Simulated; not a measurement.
Run report: CaMg, single-point calculation

CaMg (Pm-3m, 2 atoms in the cell), computed with DFT, r2SCAN, paw_fr, spin-orbit coupling.

The structure was made by a generator, so it may or may not be a known phase. Figures and captions count atoms from 1; the log counts them from 0 in places.

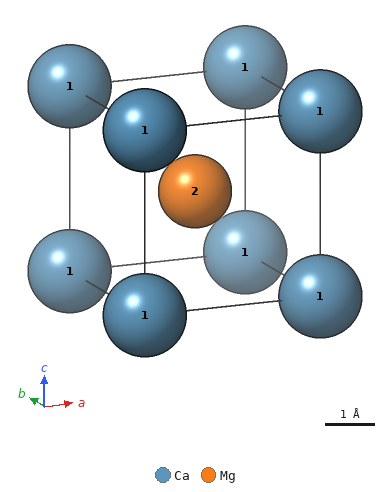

*The input geometry (spheres-only view of the cell of the calculation, seen slightly off an axis; atoms are numbered from 1 in the order of the input). An atom can appear more than once, as a periodic image.*

## The input
```yaml
crystal:
  lattice:
    - [3.9689374384, 0.0, 0.0]
    - [0.0, 3.9689374384, 0.0]
    - [0.0, 0.0, 3.9689374384]
  atoms:
    - { symbol: Ca, position: [0.0, 0.0, 0.0] }
    - { symbol: Mg, position: [0.5, 0.5, 0.5] }
basis:
  ecutwfc: 500
kpoints:
  mp_grid: { grid: [14, 14, 14] }
hamiltonian:
  xc: r2scan
  pseudopotentials: { kind: paw_fr }
scf:
  occupations: { method: gaussian, width: 0.1 }
output:
  forces: true
  eigenvalues: true
  stress: true
magnetization:
  noncollinear: true
  spin_orbit: true
```

Machine: 1 thread of AMD EPYC (Zen 3), 24 GiB of memory available, shared host.

Command:
```bash
dft run input.yaml --threads 1 --pin off --max-ram 2560MiB --backend cpu --events-out ev --progress --plain --runs-dir out
```

## Output
```
Engine: dft, x86_64-unknown-linux-gnu
Pseudopotentials: kind: paw_fr
Pseudopotential: Ca, paw_fr, valence charge 10, recommended cutoff 500 eV (meta_gga), Ca.paw#standard-fr
Pseudopotential: Mg, paw_fr, valence charge 10, recommended cutoff 500 eV (meta_gga), Mg.paw#standard-fr
Functional definition: r2SCAN
  parameter k0 = 0.174
  parameter k1 = 0.065
  parameter a1 = 4.9479
  exchange = r2scan_x(k0 = k0, k1 = k1, a1 = a1)
  correlation = r2scan_c
non-collinear run that drives no moment, with spin-orbit: no starting moment large enough to seed its density (crystal.atoms[].spin), no starting occupations that ask for one, no magnetisation constraint and no magnetic field, so the semilocal B_xc is pinned to zero
Crystal: 2 atoms, lattice volume = 62.521 Å³
Basis set: ecut = 500 eV, 1575 PW (Γ), exchange–correlation on 120×120×120 points (64 copies of the dense FFT grid, shifted against one another)
Bands: 28, of which v1, the nominal top of the filled ones, is band 20 counted from 1 (19 counted from 0)
Symmetry: 48 space group operations + 48 with time reversal
Magnetic group: BNS 221.93 (UNI 1595), of the structure as read, at distance tolerance 4.0e-5 Å
k-points: 120 of 2744
Projection manifold: j_resolved (fully-relativistic pseudo-atomic orbitals)
Non-local potential: Ca, projectors of the file, l = 0: 3, l = 1: 4, l = 2: 4
Non-local potential: Mg, projectors of the file, l = 0: 3, l = 1: 4, l = 2: 2
PAW form: soft (Blöchl's): semilocal exchange-correlation on the pseudo side does not see the compensation charge
PAW frozen core: Ca, regenerated for the run's functional (the file was generated under x = pbe(κ = 0.804, μ = 0.2195149727645171), c = pbe(β = 0.06672455060314922))
PAW frozen core: Mg, regenerated for the run's functional (the file was generated under x = pbe(κ = 0.804, μ = 0.2195149727645171), c = pbe(β = 0.06672455060314922))
PAW one-centre angular grid: Ca, 302 points (default); XC on 224 Gauss nodes
PAW one-centre angular grid: Mg, 302 points (default); XC on 397 of its mesh's 2593 points in the sphere
Initial density: superposition of atomic densities (chi_scale 0.1, normalization cell, long waves kept (reshape's long-wave potential 0.00 eV rms))
Initial wavefunctions: pseudopotential atomic-orbital guess
Functional: x = r2scan, c = r2scan; τ floored in thin density (d = 2e-4 eV/Å³)
iter 1 solved again at ethr=1.41e-3 eV; its pass at ethr=3.10e-3 eV (dr2=2.83e-1 eV) is discarded
SCF iter   1: F=—  HF=-3747.581593 eV  |F-HF|=—  |Δ(HF+E_count)|=         —  Δρ=1.56e-2  dr2=2.83e-1  dr2_τ=1.46e-3  dr2_m=0.00e0 (ungated)  ethr=1.41e-3  |M|=0.00e0 ∫|m|=0.00e0 μB  |m|>n=0.0e0 m-floor=0.0e0 τ_xc=0.0e0  β_m=0.30  ⟨swp⟩=1.0  Hψ=12124  notcnv=0
preconditioner: auto → Kerker (q_TF=auto, 2.256 Å⁻¹)  [metal: Δε(μ)=0.029 eV  Ē_g=4.006 eV  σ=0.100 eV  W_gap=0.16  n_scr=18 (ndim 8)  ℏωp=9.4 eV  f_vac=0.000  D(μ)=1.34/eV (n_scr^D=6)]
spin=Noncollinear: Kerker preconditioning applied to the charge; magnetization (m_x, m_y, m_z) channels mix plain (no charge-response kernel on spin).
SCF iter   2: F=—  HF=-3747.616259 eV  |F-HF|=—  |Δ(HF+E_count)|=   3.47e-2  Δρ=1.25e-2  dr2=1.81e-1  dr2_τ=5.68e-4  dr2_m=0.00e0 (ungated)  ethr=1.41e-3  |M|=0.00e0 ∫|m|=0.00e0 μB  |m|>n=0.0e0 m-floor=0.0e0 τ_xc=0.0e0  β_m=0.61  ⟨swp⟩=2.0  Hψ=2171  notcnv=0
SCF iter   3: F=—  HF=-3747.587643 eV  |F-HF|=—  |Δ(HF+E_count)|=   2.86e-2  Δρ=3.09e-3  dr2=1.17e-2  dr2_τ=6.50e-5  dr2_m=0.00e0 (ungated)  ethr=9.05e-4  |M|=0.00e0 ∫|m|=0.00e0 μB  |m|>n=0.0e0 m-floor=0.0e0 τ_xc=0.0e0  β_m=0.76  ⟨swp⟩=3.1  Hψ=2718  notcnv=0  defer=2
SCF iter   4: F=—  HF=-3747.585825 eV  |F-HF|=—  |Δ(HF+E_count)|=   1.82e-3  Δρ=8.64e-4  dr2=3.98e-4  dr2_τ=1.91e-5  dr2_m=0.00e0 (ungated)  ethr=5.83e-5  |M|=0.00e0 ∫|m|=0.00e0 μB  |m|>n=0.0e0 m-floor=0.0e0 τ_xc=0.0e0  β_m=0.88  ⟨swp⟩=2.0  Hψ=2037  notcnv=0  defer=2
SCF iter   5: F=—  HF=-3747.586022 eV  |F-HF|=—  |Δ(HF+E_count)|=   1.97e-4  Δρ=2.88e-4  dr2=5.42e-5  dr2_τ=6.04e-7  dr2_m=0.00e0 (ungated)  ethr=1.99e-6  |M|=0.00e0 ∫|m|=0.00e0 μB  |m|>n=0.0e0 m-floor=0.0e0 τ_xc=0.0e0  β_m=0.84  ⟨swp⟩=2.0  Hψ=2767  notcnv=0  defer=2
SCF iter   6: F=—  HF=-3747.586017 eV  |F-HF|=—  |Δ(HF+E_count)|=   4.62e-6  Δρ=8.81e-5  dr2=9.82e-6  dr2_τ=3.70e-8  dr2_m=0.00e0 (ungated)  ethr=2.71e-7  |M|=0.00e0 ∫|m|=0.00e0 μB  |m|>n=0.0e0 m-floor=0.0e0 τ_xc=0.0e0  β_m=0.92  ⟨swp⟩=2.0  Hψ=2890  notcnv=0  defer=4
SCF iter   7: F=—  HF=-3747.586020 eV  |F-HF|=—  |Δ(HF+E_count)|=   2.61e-6  Δρ=3.01e-5  dr2=1.15e-6  dr2_τ=4.92e-9  dr2_m=0.00e0 (ungated)  ethr=4.91e-8  |M|=0.00e0 ∫|m|=0.00e0 μB  |m|>n=0.0e0 m-floor=0.0e0 τ_xc=0.0e0  β_m=0.96  ⟨swp⟩=2.5  Hψ=2180  notcnv=0  defer=4
SCF iter   8: F=-3747.586020 eV  HF=-3747.586020 eV  |F-HF|=1.20e-8  |Δ(HF+E_count)|=   3.10e-8  Δρ=5.42e-6  dr2=2.01e-8  dr2_τ=2.19e-10  dr2_m=0.00e0 (ungated)  ethr=5.00e-10  |M|=0.00e0 ∫|m|=0.00e0 μB  |m|>n=0.0e0 m-floor=0.0e0 τ_xc=0.0e0  ⟨swp⟩=4.5  Hψ=7662  notcnv=0
SCF 1 converged in 8 iterations: F = -3747.586020 eV  dr2 = 2.01e-8
  greatest PAW one-centre occupation: 1.000 electrons in one spin orbital (limit 2), on the Mg atom at site 1 (counted from 0), in its partial waves of l = 0
```

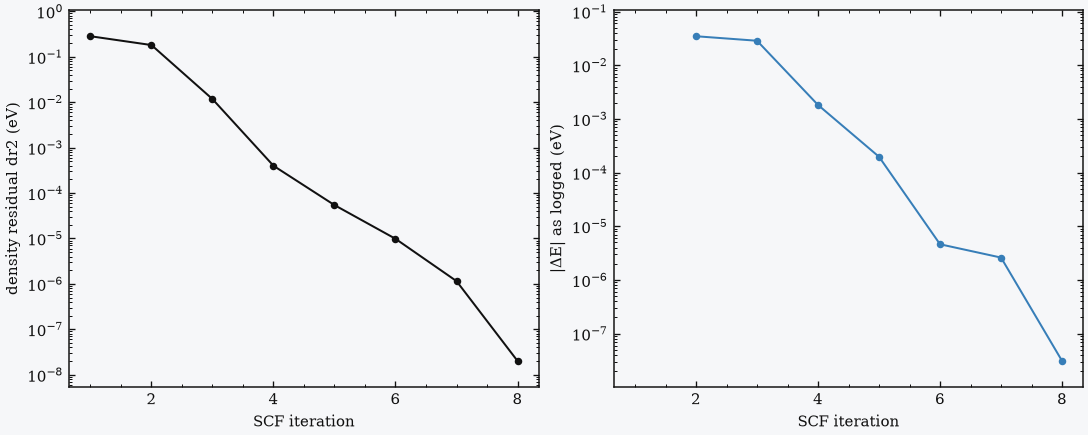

*Convergence of the self-consistent field: density residual dr2 and size of the energy change against the SCF iteration.*

The residual falls at every step.

```
SCF converged after 8 iterations
Magnetization: |M| = 0.0000 μB,  M = (+0.0000, +0.0000, +0.0000) μB
Absolute magnetization: 0.0000 μB (∫|m|)
  site 0: m = (+0.0000, +0.0000, +0.0000) μB, |m| = 0.0000 μB  (R = 1.42 Å)
  site 1: m = (+0.0000, +0.0000, +0.0000) μB, |m| = 0.0000 μB  (R = 1.42 Å)
Free energy (F): -3747.586020 eV
Harris-Foulkes:  -3747.586020 eV  (|F-HF|=1.20e-8)
Internal energy: -3747.579498 eV  (E = F + TS)
E sigma→0 (E₀):  -3747.582759 eV
Entropy (-TS):   -0.006522 eV (-3.261 meV/atom)
Fermi energy:    5.297779 eV
--- Per-component energies (eV) ---
  E_band       = -549.948028
  E_kinetic    = 350.027538
  E_local      = -2492.066004  (includes V_loc(G=0)·N_el)
  E_nonlocal   = 159.249046
  E_hartree    = 876.666253
  E_xc         = -161.407686
  E_vxc        = -229.716338  (∫ρ·V_xc dr)
  E_paw        = -1159.456305  (= ΣΔE_a)
  E_vpaw       = -104.816030  (= ΣTr[D̂ρ^β])
  E_aug_tail   = -0.000006  (compensation charges beyond the density's cutoff)
  E_vtau       = 14.045398  (kinetic-family band-sum trace: ∫τ·v_τ [+ j·A + Jᵃ·Aᵃ] dr)
  E_ewald      = -1320.345113
  E_core_change = -0.247222  (= ΣΔE_core)
  E_smearing   = -0.006522  (= −TS)
  E_closure    = 0.000000  (closes the sum)
  Σ components = -3747.586020   (vs F -3747.586020, Δ=0.00e0)
--- Forces (eV/Å), atoms counted from 1 ---
  atom   1  Ca     0.00000000    -0.00000000     0.00000000
  atom   2  Mg     0.00000000    -0.00000000     0.00000000
  max |Σ_I F_I| component: 1.75e-29 eV/Å
--- Stress (GPa, compression-positive) ---
        0.063037       0.000000       0.000000
        0.000000       0.063037       0.000000
        0.000000       0.000000       0.063037
  P = ⅓ Tr σ = 0.0630 GPa (0.630 kbar)
--- Band table (eV; the first three rows and the last of 120) ---
  k-point 0: bands = ["-73.5125", "-73.5125", "-38.8042", "-38.8042", "-38.5147", "-38.5147", "-38.5147", "-38.5147", "-37.9882", "-37.9882", "-18.3320", "-18.3320", "-17.9564", "-17.9564", "-17.9564", "-17.9564", "-0.1563", "-0.1563", "6.4957", "6.4957", "6.4957", "6.4957", "9.5295", "9.5295", "9.5295", "9.5295", "9.5410", "9.5410"]
  k-point 1: bands = ["-73.5125", "-73.5125", "-38.8042", "-38.8042", "-38.5148", "-38.5148", "-38.5147", "-38.5147", "-37.9880", "-37.9880", "-18.3329", "-18.3329", "-17.9587", "-17.9587", "-17.9561", "-17.9561", "-0.1001", "-0.1001", "6.3860", "6.3860", "6.5282", "6.5282", "9.1365", "9.1365", "9.1510", "9.1510", "9.4542", "9.4542"]
  k-point 2: bands = ["-73.5125", "-73.5125", "-38.8043", "-38.8043", "-38.5149", "-38.5149", "-38.5147", "-38.5147", "-37.9874", "-37.9874", "-18.3357", "-18.3357", "-17.9652", "-17.9652", "-17.9552", "-17.9552", "0.0675", "0.0675", "6.0346", "6.0346", "6.6230", "6.6230", "8.7752", "8.7752", "8.7878", "8.7878", "9.3054", "9.3054"]
  k-point 119: bands = ["-73.5124", "-73.5124", "-38.8052", "-38.8052", "-38.5157", "-38.5157", "-38.5157", "-38.5157", "-37.9762", "-37.9762", "-18.3841", "-18.3841", "-18.0114", "-18.0114", "-18.0114", "-18.0114", "4.9980", "4.9980", "5.0024", "5.0024", "5.0024", "5.0024", "7.0263", "7.0263", "8.0825", "8.0825", "8.1281", "8.1281"]
```

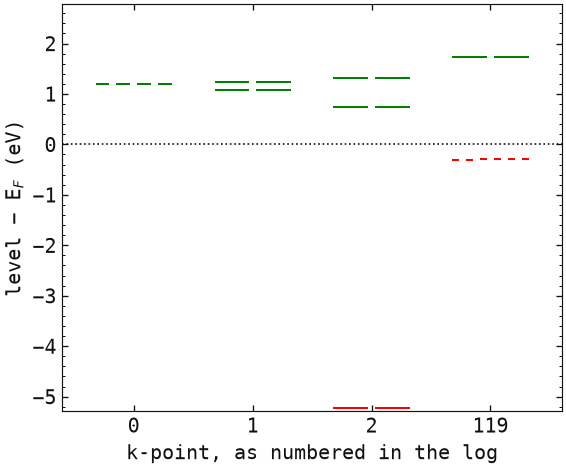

*Kohn–Sham levels near the Fermi level (dotted) at the few k-points that the log prints; levels within 0.02 eV of each other stand side by side.*

The system is metallic on the full mesh.

## Summary

- outcome: converged
- space group (tolerance 0.01 Å): Pm-3m (221)
- electrons treated: 20
- free energy: −3747.5860 eV
- Fermi energy: 5.298 eV
- gap on the k-point mesh: none (metallic)
- net moment of the cell: 0.00 μB
- integrated absolute moment: 0.00 μB
- pressure: 0.06 GPa
- largest force (length of the vector): under 0.001 eV/Å
- wall time: 48 s
- peak memory: 0.81 GiB

Settings chosen away from the usual ones: hamiltonian.pseudopotentials set to {"kind": "paw_fr"}; magnetization set to {"noncollinear": true, "spin_orbit": true}.
